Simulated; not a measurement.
Ag$_{3}$Ru$_{17}$

Input file:

```
crystal:
  lattice:
    - [4.106277, -2.369427, -4.396164]
    - [4.106297, -2.36945, 4.396195]
    - [-1.375894, -7.120677, 1.5e-05]
  atoms:
    - { symbol: Ru, position: [0.1458301636, 0.3962291329, 0.5922152381] }
    - { symbol: Ru, position: [0.9388798405, 0.1892681596, 0.4077159608] }
    - { symbol: Ru, position: [0.6397383225, 0.8901183676, 0.6016694378] }
    - { symbol: Ru, position: [0.4396435591, 0.6900299651, 0.4049517033] }
    - { symbol: Ru, position: [0.2419016428, 0.492293241, 0.2053811094] }
    - { symbol: Ru, position: [0.5374934234, 0.7878731914, 0.9979774521] }
    - { symbol: Ru, position: [0.3438829564, 0.5942677822, 0.7974460892] }
    - { symbol: Ru, position: [0.06559448, 0.8011818687, 0.5982664135] }
    - { symbol: Ru, position: [0.8649264596, 0.5972278989, 0.4011367267] }
    - { symbol: Ru, position: [0.5507859532, 0.3159880736, 0.5982639088] }
    - { symbol: Ru, position: [0.34683517, 0.1153273182, 0.4011391514] }
    - { symbol: Ru, position: [0.1704286492, 0.8940523788, 0.2034107464] }
    - { symbol: Ru, position: [0.9723920536, 0.7042144358, 0.0001857606] }
    - { symbol: Ru, position: [0.7458924242, 0.5217523691, 0.7960508013] }
    - { symbol: Ru, position: [0.6436589796, 0.4208107629, 0.2034204502] }
    - { symbol: Ru, position: [0.4538111568, 0.2227783793, 0.0001916068] }
    - { symbol: Ru, position: [0.2713624642, 0.9962743758, 0.7960558652] }
    - { symbol: Ag, position: [0.0395238973, 0.2899213618, 0.0023340034] }
    - { symbol: Ag, position: [0.841276378, 0.0916728823, 0.7993202805] }
    - { symbol: Ag, position: [0.7392885782, 0.9896807727, 0.2025871594] }
basis:
  ecutwfc: 420
kpoints:
  mp_grid: { grid: [5, 5, 5] }
hamiltonian:
  xc: pbe
scf:
  occupations: { method: gaussian, width: 0.1 }
  n_extra_bands: 10
output:
  forces: true
  stress: true
  eigenvalues: true
  populations: true
  dos:
    method: { smearing: { sigma: 0.1, scheme: gaussian } }
    projected: true
    de: 0.02
  write_density: true
  write_potential: true
  elf: true
  volumetric_format: npy
```

Command:

```sh
dft run input.yaml --threads 4 --pin off --max-ram 9216MiB --backend cpu --events-out ev --progress --plain --runs-dir out
```

Below, planes, directions and counts refer to the conventional cell (a = 9.48 Å, b = 8.79 Å, c = 7.25 Å, α = 90.00°, β = 109.05°, γ = 90.00°).

Space group Cm (the run itself found P1); a generated structure, not necessarily the stable one; computed without spin polarisation.

All numbers below come from DFT PBE, scalar-relativistic, plane waves, PAW.

> What can the converged valence pseudo-density and electron localisation function tell about the bonding?

Ag–Ru (2.68 Å): the density is about 0.35 e/Å³ at the midpoint; the ELF is about 0.25 at the midpoint: no localised pair shows between them.

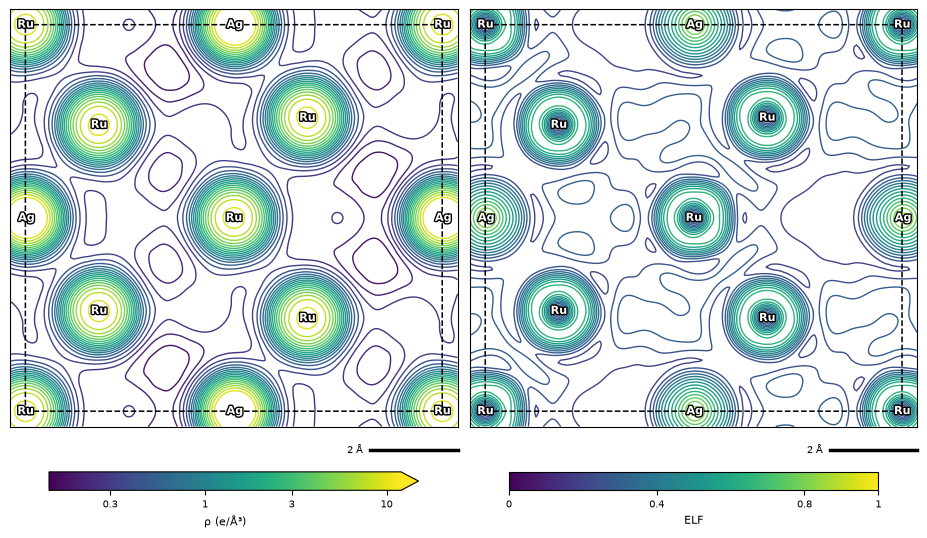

Computed valence pseudo-density and electron localisation function on the (001) plane of the conventional cell, in this order. 

The density is the valence pseudo-density of a PAW calculation; it isn't the true density close to the nuclei.

Time and hardware: the PBE single point behind this (20 atoms in its input) took 95 s (wall time) on 4 threads of Intel Xeon Platinum 8488C (Sapphire Rapids), with a peak memory of 2.9 GiB. The host was shared, and the program was a development build.
